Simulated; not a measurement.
**CH₇AlN₂: geometry relaxation**

System: CH₇AlN₂.
Method: RKS B3LYP-D4/6-31G*.

The input holds or restrains some coordinates. It belongs to a series of runs on one base structure; here: pulled along the bonds that form and break, towards end B. Figures and captions count atoms from 1; the log counts them from 0 in places.

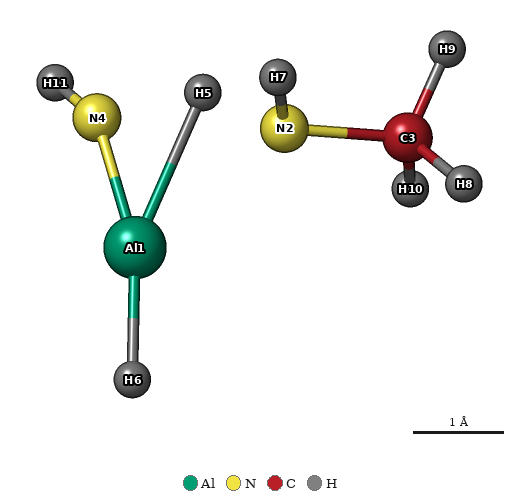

Figure 1. The structure as given in the input (ball-and-stick view, seen at a tilt; atoms are numbered from 1 in the order of the input). Sticks mark near contacts.

**Input**
```yaml
crystal:
  periodic: [false, false, false]
  atoms:
    - { symbol: Al, position_ang: [-0.8041, -0.498, 1.5208] }
    - { symbol: "N", position_ang: [0.4124, -0.4715, -0.3574] }
    - { symbol: C, position_ang: [-0.0088, 0.1192, -1.6078] }
    - { symbol: "N", position_ang: [0.3942, 0.643, 1.9587] }
    - { symbol: H, position_ang: [0.6588, 0.366, 0.6682] }
    - { symbol: H, position_ang: [-2.0667, -1.3715, 1.5998] }
    - { symbol: H, position_ang: [1.2016, -1.0894, -0.4943] }
    - { symbol: H, position_ang: [-0.3729, -0.6368, -2.3146] }
    - { symbol: H, position_ang: [0.8077, 0.6713, -2.0921] }
    - { symbol: H, position_ang: [-0.8201, 0.8202, -1.4115] }
    - { symbol: H, position_ang: [0.598, 1.4474, 2.5303] }
basis:
  gaussian: { orbitals: "6-31G*" }
hamiltonian:
  xc: b3lyp
  dispersion: d4
relax:
  f_tol: 0.15
  max_steps: 25
  restrain:
    - { distance: [4, 1], at: 1.02, k: 30.0 }
    - { distance: [0, 1], at: 3.22, k: 30.0 }
    - { distance: [4, 3], at: 2.32, k: 30.0 }
```

Run on 2 threads of Intel Xeon (Sapphire Rapids), 16 GiB of memory available, shared host.

Command:
```bash
dft run input.yaml --threads 2 --pin off --max-ram 3072MiB --backend cpu --events-out ev --progress --plain --runs-dir out
```

**Output**
```
The last accepted step is kept in [file] (removed where the run ends without a failure and the disk answers)
Engine: dft, x86_64-unknown-linux-gnu
Functional definition: B3LYP
  parameter a0 = 0.2
  parameter ax = 0.72
  parameter ac = 0.81
  exchange = (1 - a0 - ax)*slater_x + ax*b88_x + a0*exact_x
  correlation = (1 - ac)*vwn_rpa_c + ac*lyp_c
891 factors; integrals over basis functions are off by at most 4.9e-4 eV
mean field evaluation 1: about -10712.6931 eV, gradient 8.1e1 eV
mean field evaluation 2: about -10640.7162 eV, gradient 1.6e2 eV
mean field evaluation 4: about -10725.9975 eV, gradient 2.0e1 eV
mean field evaluation 8: about -10726.8324 eV, gradient 5.1e-1 eV
mean field evaluation 16: about -10726.8444 eV, gradient 4.8e-5 eV
mean field -10726.84443375 eV, -394.2042620239 hartree, gradient 4.7e-5 eV, S^2 0.000000; 0 other end points of the search recorded, 0 dependent functions left out
the calculation of the forces begins
reference -10726.84468466 eV, -394.2042712447 hartree; 20, 20 occupied and 58, 58 virtual orbitals, 891 factors
relax step   1: F+E_penalty+E_count = -10727.13219170 eV  Δ(F+E_penalty+E_count) = +0.000e0 eV  max|allowed force component| = 2.410e0 eV/Å  E_restraint = 30.29569250 eV  max|allowed force component, restraints' pulls added| = 3.560e1 eV/Å  Δτ_max = 0.0000 Å  (27 SCF iters, accepted)
  distance H 4 - N 1 = 1.3468 Å
  distance Al 0 - N 1 = 2.2379 Å
  distance H 4 - N 3 = 1.3462 Å
these checks for a lower state are left out or cut short: starts, cluster_reference, orbital_swaps, neighbouring_geometries, increment
891 factors; integrals over basis functions are off by at most 4.6e-4 eV
mean field -10726.28813315 eV, -394.1838183541 hartree, gradient 8.6e-5 eV, S^2 0.000000; 0 other end points of the search recorded, 0 dependent functions left out
[... from here on the field's lines of each further geometry are left out, up to the last ...]
relax step   2: F+E_penalty+E_count = -10726.59223669 eV  Δ(F+E_penalty+E_count) = +5.400e-1 eV  max|allowed force component| = 5.306e0 eV/Å  E_restraint = 13.64985384 eV  max|allowed force component, restraints' pulls added| = 2.486e1 eV/Å  Δτ_max = 0.1950 Å  (32 SCF iters, accepted)
relax step   3: F+E_penalty+E_count = -10726.50629665 eV  Δ(F+E_penalty+E_count) = +8.594e-2 eV  max|allowed force component| = 4.467e0 eV/Å  E_restraint = 4.54164196 eV  max|allowed force component, restraints' pulls added| = 1.088e1 eV/Å  Δτ_max = 0.1949 Å  (30 SCF iters, accepted)
relax step   4: F+E_penalty+E_count = -10726.40745128 eV  Δ(F+E_penalty+E_count) = +9.885e-2 eV  max|allowed force component| = 2.893e0 eV/Å  E_restraint = 0.55680810 eV  max|allowed force component, restraints' pulls added| = 3.876e0 eV/Å  Δτ_max = 0.1943 Å  (30 SCF iters, accepted)
relax step   5: F+E_penalty+E_count = -10726.67953925 eV  Δ(F+E_penalty+E_count) = -2.721e-1 eV  max|allowed force component| = 1.861e0 eV/Å  E_restraint = 0.00849322 eV  max|allowed force component, restraints' pulls added| = 1.557e0 eV/Å  Δτ_max = 0.1963 Å  (29 SCF iters, accepted)
relax step   6: F+E_penalty+E_count = -10726.80516639 eV  Δ(F+E_penalty+E_count) = -1.256e-1 eV  max|allowed force component| = 7.793e-1 eV/Å  E_restraint = 0.00441756 eV  max|allowed force component, restraints' pulls added| = 3.528e-1 eV/Å  Δτ_max = 0.1999 Å  (30 SCF iters, accepted)
relax step   7: F+E_penalty+E_count = -10726.81193009 eV  Δ(F+E_penalty+E_count) = -6.764e-3 eV  max|allowed force component| = 5.378e-1 eV/Å  E_restraint = 0.00431169 eV  max|allowed force component, restraints' pulls added| = 3.314e-1 eV/Å  Δτ_max = 0.1016 Å  (26 SCF iters, accepted)
relax step   8: F+E_penalty+E_count = -10726.79698161 eV  Δ(F+E_penalty+E_count) = +1.495e-2 eV  max|allowed force component| = 1.219e0 eV/Å  E_restraint = 0.00945095 eV  max|allowed force component, restraints' pulls added| = 1.252e0 eV/Å  Δτ_max = 0.1471 Å  (30 SCF iters, rejected (line search))
the calculation of the forces begins
reference -10726.56065497 eV, -394.1938333460 hartree; 20, 20 occupied and 58, 58 virtual orbitals, 891 factors
relax step   9: F+E_penalty+E_count = -10726.83081072 eV  Δ(F+E_penalty+E_count) = -1.888e-2 eV  max|allowed force component| = 4.608e-1 eV/Å  E_restraint = 0.00477898 eV  max|allowed force component, restraints' pulls added| = 5.789e-2 eV/Å  Δτ_max = 0.0735 Å  (29 SCF iters, accepted)
  distance H 4 - N 1 = 1.0211 Å
  distance Al 0 - N 1 = 3.2022 Å
  distance H 4 - N 3 = 2.3191 Å
```

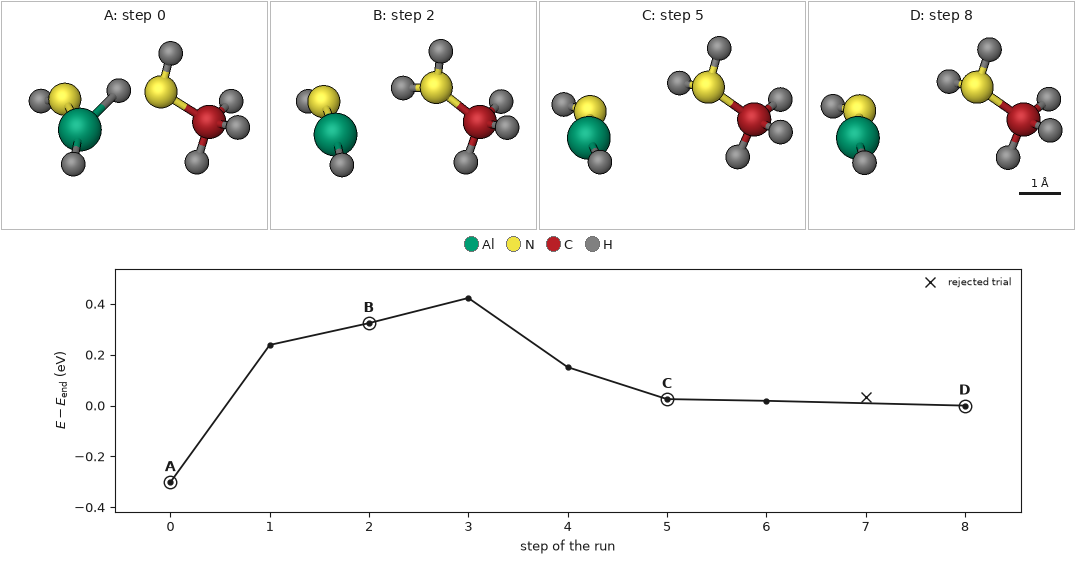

Figure 2. Frames of the restrained relaxation (ball-and-stick view, seen at a tilt) above the curves, on which the letters mark them (the first geometry is step 0 here and step 1 in the log).

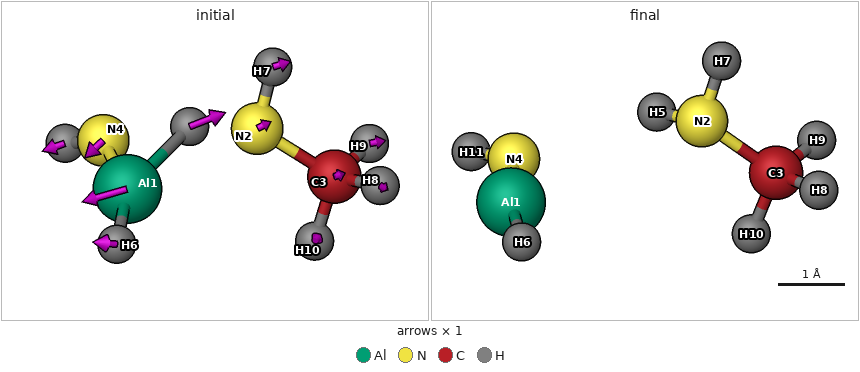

Figure 3. Before (left) and after (right) the restrained relaxation, at one scale (ball-and-stick view, seen at a tilt). The pink arrows give the displacements, at true length. Over 8 geometry steps the energy rises by 0.301 eV. The largest force component goes from 2.4 to 0.46 eV/Å. The line search rejected the trial step at point 7 (counted from 0) and went back. Al1 moves most after the best rigid fit: 0.74 Å. Largest moves by element: Al 0.74 Å, H 0.62 Å, N 0.41 Å, C 0.20 Å. Among the contacts that change: Al1–H5 1.901 → 2.884 Å, N2–H5 1.347 → 1.021 Å, Al1–N4 1.712 → 1.671 Å, Al1–H6 1.537 → 1.570 Å. New bonds form: N2–H5 (1.35 → 1.02 Å). Among the angles that change: N4–Al1–H6 160.2° → 172.6°, Al1–N4–H11 145.0° → 136.2°, N2–C3–H9 111.7° → 114.8°. (Atoms are counted from 1 in the order of the input.)

```
891 factors; integrals over basis functions are off by at most 3.5e-4 eV
mean field -10726.56039259 eV, -394.1938237040 hartree, gradient 1.8e-5 eV, S^2 0.000000; 1 other end points of the search recorded, 0 dependent functions left out
the calculation of the forces begins
reference -10726.56065497 eV, -394.1938333460 hartree; 20, 20 occupied and 58, 58 virtual orbitals, 891 factors
Total energy: -10726.83107309 eV, -394.2037710289 hartree
Atom 0 at    -1.055011    -0.403396     2.204496 Å, force     0.254980    -0.009125    -0.460788 eV/Å
Atom 1 at     0.537863    -0.524012    -0.570809 Å, force    -0.270792    -0.033271     0.434289 eV/Å
Atom 2 at     0.086282     0.164126    -1.779512 Å, force    -0.018862     0.028843    -0.057886 eV/Å
Atom 3 at     0.119947     0.784107     2.225999 Å, force     0.034049     0.029692     0.013910 eV/Å
Atom 4 at     0.870242     0.142739     0.127436 Å, force     0.014289     0.040957     0.035578 eV/Å
Atom 5 at    -2.124877    -1.531012     1.986251 Å, force     0.008339    -0.008075     0.002819 eV/Å
Atom 6 at     1.303220    -1.161964    -0.777247 Å, force    -0.015759    -0.012004    -0.009330 eV/Å
Atom 7 at    -0.404816    -0.547834    -2.454049 Å, force     0.023078     0.019620     0.020258 eV/Å
Atom 8 at     0.883348     0.674016    -2.347819 Å, force    -0.013000    -0.015303     0.020295 eV/Å
Atom 9 at    -0.655491     0.919257    -1.498259 Å, force     0.008126    -0.022557    -0.007821 eV/Å
Atom 10 at     0.439392     1.483873     2.883612 Å, force    -0.024448    -0.018778     0.008676 eV/Å
Dipole moment:    -0.087329    -0.155953    -0.033050 e Å
```

**Trajectory as extended XYZ (Å, eV, eV/Å), 9 frames, from step=1 to step=9**
```
11
Properties=species:S:1:pos:R:3:forces:R:3 step=1 energy=-10727.13219
Al   -0.8041   -0.4980    1.5208    1.0090  -0.0843  -1.4588
N     0.4124   -0.4715   -0.3574   -0.9054   0.3882   2.4095
C    -0.0088    0.1192   -1.6078   -0.0517  -0.0842  -0.1954
N     0.3942    0.6430    1.9587   -0.3664  -0.2333  -0.7418
H     0.6588    0.3660    0.6682    0.8361   0.3633  -0.1217
H    -2.0667   -1.3715    1.5998   -0.4444  -0.3103   0.1871
H     1.2016   -1.0894   -0.4943    0.0898  -0.2863   0.1193
H    -0.3729   -0.6368   -2.3146   -0.0985   0.0452  -0.1199
H     0.8077    0.6713   -2.0921    0.0137   0.0664  -0.0830
H    -0.8201    0.8202   -1.4115   -0.1622   0.1665  -0.0879
H     0.5980    1.4474    2.5303    0.0800  -0.0312   0.0926
11
Properties=species:S:1:pos:R:3:forces:R:3 step=2 energy=-10726.59224
Al   -0.8896   -0.4852    1.6847    2.4745   1.6896  -0.4696
N     0.5052   -0.4380   -0.4442   -1.8825   1.4862   5.3057
C    -0.0068    0.1254   -1.6309    0.3157   0.4216  -0.9562
N     0.3508    0.6481    2.0855   -1.4588  -2.2973  -1.7614
H     0.6889    0.3080    0.4845    0.3134  -1.2103  -1.9308
H    -2.0840   -1.3808    1.6079   -0.9808  -0.8247   0.0250
H     1.2240   -1.1048   -0.5087    1.1813  -0.9242  -0.4157
H    -0.3750   -0.6379   -2.3192   -0.1180  -0.0423  -0.1861
H     0.8082    0.6758   -2.1006   -0.0932   0.3959  -0.7630
H    -0.8206    0.8212   -1.4116   -0.0472   0.0276   0.0184
H     0.5990    1.4681    2.5526    0.2957   1.2779   1.1336
11
Properties=species:S:1:pos:R:3:forces:R:3 step=3 energy=-10726.50630
Al   -0.9574   -0.4641    1.8329    2.6642   2.1754  -0.0554
N     0.5719   -0.4021   -0.4993   -1.6504  -0.3210   4.4671
C    -0.0013    0.1336   -1.6476    0.2923   0.6145  -1.4685
N     0.3036    0.6390    2.1953   -1.6387  -2.1647  -1.1906
H     0.7218    0.2480    0.3020    0.3844  -0.2179  -0.5401
H    -2.0989   -1.3940    1.6067   -0.9563  -0.9271  -0.1157
H     1.2468   -1.1209   -0.5166    0.9143  -0.7335  -0.5717
H    -0.3760   -0.6385   -2.3206   -0.0870  -0.0485  -0.1820
H     0.8062    0.6838   -2.1163   -0.1752   0.6625  -1.2517
H    -0.8201    0.8208   -1.4107    0.0110  -0.0328   0.0573
H     0.6034    1.4943    2.5744    0.2416   0.9931   0.8513
11
Properties=species:S:1:pos:R:3:forces:R:3 step=4 energy=-10726.40745
Al   -1.0251   -0.4214    2.0099    1.1476   0.9416  -0.3494
N     0.6251   -0.4098   -0.5582   -1.5543  -0.8266   2.8931
C     0.0137    0.1423   -1.6869    0.2903   0.3217  -1.0833
N     0.2441    0.6234    2.3149   -0.5505  -0.3632  -0.3177
H     0.7778    0.2304    0.1877    0.4843   0.5722   0.8191
H    -2.1240   -1.4202    1.6059   -0.2648  -0.3626   0.0616
H     1.2772   -1.1517   -0.5466    0.7301  -0.6557  -0.7153
H    -0.3795   -0.6383   -2.3359   -0.0800  -0.0036  -0.3456
H     0.7963    0.7115   -2.1761   -0.2468   0.6365  -1.2708
H    -0.8133    0.8138   -1.4114    0.1434  -0.1251   0.0234
H     0.6078    1.5199    2.5968   -0.0994  -0.1351   0.2849
11
Properties=species:S:1:pos:R:3:forces:R:3 step=5 energy=-10726.67954
Al   -1.0998   -0.3486    2.1083    0.1242  -0.1806  -0.5425
N     0.6445   -0.4602   -0.5711   -0.6484   0.1504   1.8605
C     0.0462    0.1402   -1.7341    0.2725   0.1292  -0.3695
N     0.1724    0.6794    2.3182    0.5234   0.8506   0.2874
H     0.9062    0.2147    0.1622   -0.0163  -0.4009  -0.3906
H    -2.1480   -1.4437    1.7039    0.0003   0.0168   0.1107
H     1.3309   -1.2009   -0.6397    0.0580   0.2128  -0.5767
H    -0.3848   -0.6220   -2.3895    0.0455  -0.0757  -0.0672
H     0.7455    0.7578   -2.3277   -0.1253  -0.0217  -0.1324
H    -0.7850    0.7870   -1.4186    0.1379  -0.0360   0.0067
H     0.5720    1.4963    2.7883   -0.3719  -0.6450  -0.1864
11
Properties=species:S:1:pos:R:3:forces:R:3 step=6 energy=-10726.80517
Al   -1.0531   -0.3952    2.2054    0.3576   0.0833  -0.4475
N     0.5285   -0.5518   -0.5754   -0.0251   0.0400   0.7793
C     0.0806    0.1460   -1.7706   -0.1707   0.3361  -0.2604
N     0.1050    0.8116    2.2359    0.1193   0.1940   0.2744
H     0.8192    0.1176    0.1383   -0.0600   0.1466   0.0734
H    -2.0923   -1.5242    1.8782   -0.0195   0.0097   0.0604
H     1.3473   -1.1297   -0.7413   -0.0304  -0.1775  -0.2451
H    -0.4450   -0.5421   -2.4422    0.0448  -0.0340  -0.0174
H     0.8687    0.6586   -2.3590   -0.0639  -0.1298   0.1483
H    -0.6445    0.9148   -1.4641    0.0948  -0.1206  -0.0739
H     0.4856    1.4942    2.8948   -0.2470  -0.3478  -0.2916
11
Properties=species:S:1:pos:R:3:forces:R:3 step=7 energy=-10726.81193
Al   -1.0745   -0.4160    2.2067    0.3626   0.0573  -0.5143
N     0.5511   -0.5119   -0.5518   -0.0812  -0.0866   0.5378
C     0.0811    0.1568   -1.7576   -0.0986   0.2195  -0.2060
N     0.0880    0.7829    2.1991    0.1605   0.2364   0.2503
H     0.9064    0.1667    0.1209   -0.1382   0.1029   0.1430
H    -2.1262   -1.5404    1.9201   -0.0454  -0.0335   0.0375
H     1.3260   -1.1403   -0.7450   -0.0200  -0.1441  -0.1692
H    -0.4570   -0.5478   -2.4022    0.0352  -0.0343   0.0140
H     0.8650    0.6411   -2.3698   -0.0306  -0.0602   0.0783
H    -0.6320    0.9365   -1.4622    0.0373  -0.0496  -0.0365
H     0.4723    1.4723    2.8418   -0.1814  -0.2078  -0.1350
11
Properties=species:S:1:pos:R:3:forces:R:3 step=8 energy=-10726.79698 accepted=F
Al   -1.0494   -0.3934    2.2016    0.1223  -0.0889  -0.5024
N     0.5369   -0.5289   -0.5724   -0.0824   0.1234   0.6175
C     0.0791    0.1599   -1.7789    0.0160   0.0366  -0.0656
N     0.1934    0.7204    2.2805    0.3087   1.2187   0.7125
H     0.8652    0.1394    0.1420   -0.0434  -0.2391  -0.3061
H    -2.1145   -1.5125    1.9346   -0.0060  -0.0563   0.0418
H     1.3067   -1.1600   -0.7975   -0.0827   0.0746   0.1250
H    -0.4225   -0.5521   -2.4472    0.0187   0.0395   0.0454
H     0.8778    0.6571   -2.3594   -0.0609  -0.0075   0.0625
H    -0.6535    0.9220   -1.4932    0.0000  -0.0093  -0.0284
H     0.3809    1.5479    2.8900   -0.1902  -1.0917  -0.7022
11
Properties=species:S:1:pos:R:3:forces:R:3 step=9 energy=-10726.83081
Al   -1.0550   -0.4034    2.2045    0.2550  -0.0091  -0.4608
N     0.5379   -0.5240   -0.5708   -0.2708  -0.0333   0.4343
C     0.0863    0.1641   -1.7795   -0.0189   0.0288  -0.0579
N     0.1199    0.7841    2.2260    0.0340   0.0297   0.0139
H     0.8702    0.1427    0.1274    0.0143   0.0410   0.0356
H    -2.1249   -1.5310    1.9863    0.0083  -0.0081   0.0028
H     1.3032   -1.1620   -0.7772   -0.0158  -0.0120  -0.0093
H    -0.4048   -0.5478   -2.4540    0.0231   0.0196   0.0203
H     0.8833    0.6740   -2.3478   -0.0130  -0.0153   0.0203
H    -0.6555    0.9193   -1.4983    0.0081  -0.0226  -0.0078
H     0.4394    1.4839    2.8836   -0.0244  -0.0188   0.0087
```

**Key numbers**

```json
{"quantity": "outcome", "value": "converged under the restraints of the input"}
{"quantity": "total energy", "value": "−10726.8311 eV"}
{"quantity": "mean-field energy", "value": "−10726.5607 eV"}
{"quantity": "largest force (length of the vector) at the end, held atoms and coordinates included", "value": "0.527 eV/Å"}
{"quantity": "wall time", "value": "13 s (CPU time 25 s)"}
{"quantity": "peak memory", "value": "0.17 GiB"}
```
